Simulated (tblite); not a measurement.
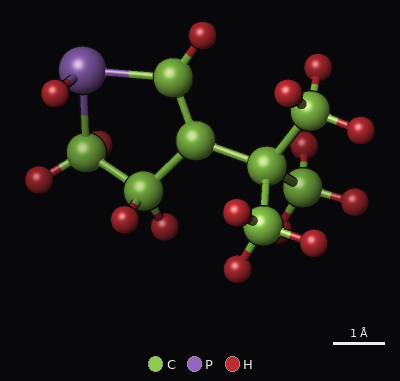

C₈H₁₅P, before the relaxation. A ball-and-stick model, seen at a tilt.

The calculation used GFN2-xTB geometry optimisation, gas phase (tblite).

```xyz
24

C    -1.8723   -0.4200    1.2595
C    -1.0452    0.0447    0.0370
C    -1.3282    1.5319   -0.1790
C    -1.5196   -0.7562   -1.1866
C     0.4633   -0.1740    0.2548
C     1.0360   -0.8040    1.2856
P     2.9000   -0.7924    1.1616
C     2.7876   -0.3188   -0.6201
C     1.4411    0.3862   -0.7754
H    -2.9526   -0.2292    1.0995
H    -1.7737   -1.4936    1.4449
H    -1.5978    0.1163    2.1740
H    -0.9842    2.1452    0.6665
H    -0.8583    1.9107   -1.0982
H    -2.4175    1.7222   -0.2834
H    -2.6057   -0.6685   -1.3000
H    -1.2894   -1.8269   -1.0631
H    -1.0525   -0.4237   -2.1061
H     0.5062   -1.2504    2.1213
H     3.1120    0.5131    1.6741
H     3.6122    0.3151   -0.9372
H     2.7918   -1.2344   -1.2283
H     1.0850    0.2669   -1.7898
H     1.5501    1.4593   -0.6041
```

> Where does the relaxation end?

The atom that moves furthest after the best rigid fit is H20 (0.083 Å). By element the largest moves are H 0.083 Å, P 0.073 Å, C 0.052 Å. Some distances before and after: C6–P7 1.868 → 1.822 Å, C2–C5 1.540 → 1.512 Å, C1–H10 1.109 → 1.088 Å, C5–C9 1.527 → 1.509 Å. Among the angles between lasting bonds that change: P7–C6–H19 122.7° → 119.5°, C5–C6–P7 111.9° → 115.0°, C6–P7–H20 97.5° → 94.8°. The energy falls by 0.135 eV in 27 geometry steps.

Final geometry:

```xyz
24

C    -1.8389   -0.4232    1.2625
C    -1.0457    0.0442    0.0392
C    -1.3283    1.5351   -0.1916
C    -1.5087   -0.7654   -1.1811
C     0.4406   -0.1538    0.2327
C     1.0270   -0.7577    1.2645
P     2.8453   -0.8372    1.1793
C     2.7369   -0.3188   -0.6072
C     1.4034    0.4060   -0.7852
H    -2.8999   -0.2385    1.1077
H    -1.7013   -1.4890    1.4281
H    -1.5248    0.1148    2.1540
H    -0.9643    2.1210    0.6501
H    -0.8457    1.8915   -1.0978
H    -2.3989    1.7020   -0.2882
H    -2.5860   -0.6723   -1.3022
H    -1.2656   -1.8176   -1.0491
H    -1.0345   -0.4134   -2.0938
H     0.5163   -1.2026    2.1010
H     3.0440    0.4659    1.6813
H     3.5949    0.2878   -0.8987
H     2.7553   -1.2344   -1.2066
H     1.0349    0.3000   -1.8059
H     1.5322    1.4749   -0.5857
```

The end point in the same view:

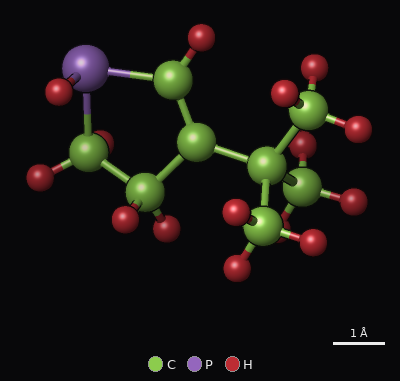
